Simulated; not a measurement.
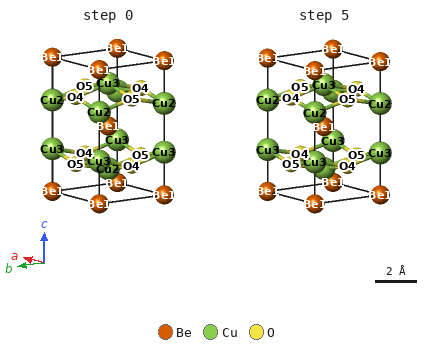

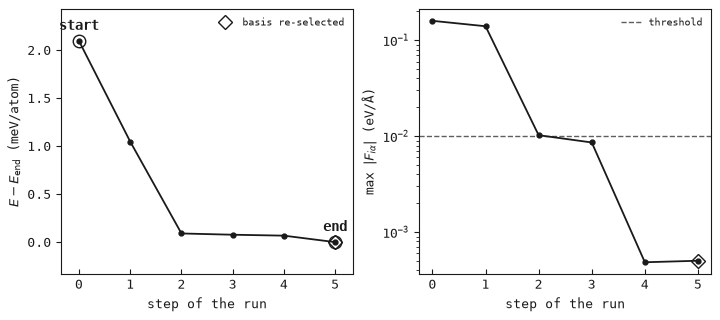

First and last geometry of a relaxation of a crystal of BeCu2O2 (built on the CaSi2Ni2-139 type type), with the history of the run. Style: ball-and-stick. Shown: the conventional cell (2 times the calculation's cell), from a free direction. Lengths and directions refer to the drawn axes.

Theory: DFT, r2SCAN+rVV10, plane waves, PAW. Set-up: plane-wave cutoff 500 eV; k-point mesh 8 × 8 × 8; occupations fermi dirac; smearing width 0.03 eV; no spin polarisation; cell and atoms relaxed; force threshold 0.01 eV/Å; at most 120 steps.

Question: What do the curves and the structures tell?

Answer: It converged. Over 4 accepted moves (5 points after the start) the energy falls by 2.1 meV per atom. Largest force component: 0.16 eV/Å at the start, 0.0005 eV/Å at the end. Pressure: 0.80 GPa at the start and 0.00 GPa at the end. At 1 point the geometry stayed and the basis and grid were re-selected for the new cell (energy shift of 0.1 meV per atom at most each time). The largest moves relative to the cell, 0.025 Å, are those of Cu2 and Cu3. Cu3 goes along −c. O and Be stay in place. Cell: a = b 3.942 → 3.971 Å (+0.7 %), c 6.728 → 6.679 Å (−0.7 %). Volume +0.7 %. Among the contacts that change: Be1–Cu2 2.141 → 2.101 Å, Cu2–Cu3 2.446 → 2.478 Å, Cu2–O4 2.024 → 2.032 Å. The space group stays I4/mmm (No. 139). The run took 43 s on 2 threads of Arm Neoverse V2, on a shared host, peak memory 0.64 GiB.
